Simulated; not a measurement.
# Layer-resolved density of states of Li/Re(0001)

The density of states of Li/Re(0001), projected onto the atoms of each layer (PBE, 6 × 6 k-points in the plane). Symbols along the top name the layers, the dashed line is the Fermi level. The brightest or darkest 1 % of values share one colour.

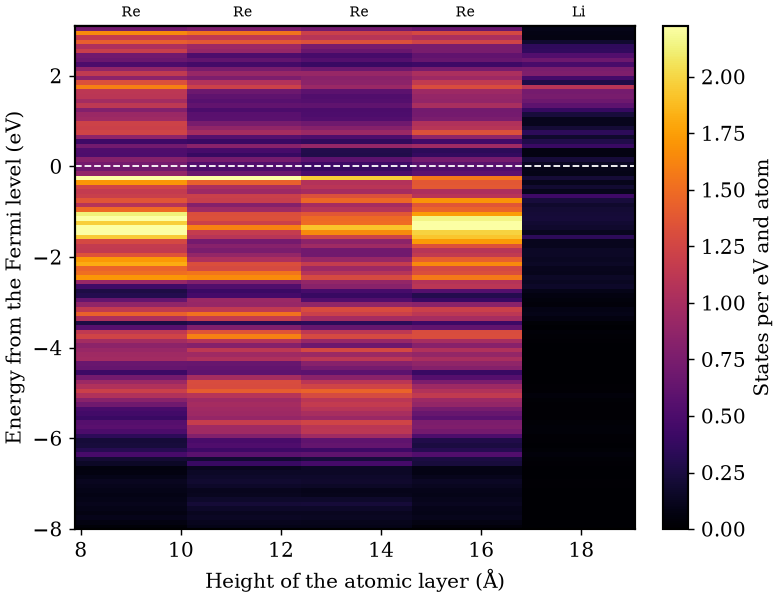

Within 1 eV of the Fermi level the Re layer at 9.0 Å has the most states, 1.08 per eV and atom, and the Li layer at 17.9 Å (one atom a cell, where full layers have four) the fewest, 0.20. There is one Li atom to 26.4 Å² of surface. Li sits on the upper face alone, in hcp hollows; whether it would rather sit elsewhere isn't told here. The lower face is bare. Only some of the empty bands were computed, so the map stops below the last of them and may lack states near its top. Spin–orbit coupling is left out.

Cost of the run (relaxation of atoms and DOS, PBE, LiRe16, 17 atoms, k-mesh 6×6×1, cutoff 420 eV): 2.3 min of wall time on 4 threads of Arm Neoverse V1, shared host.
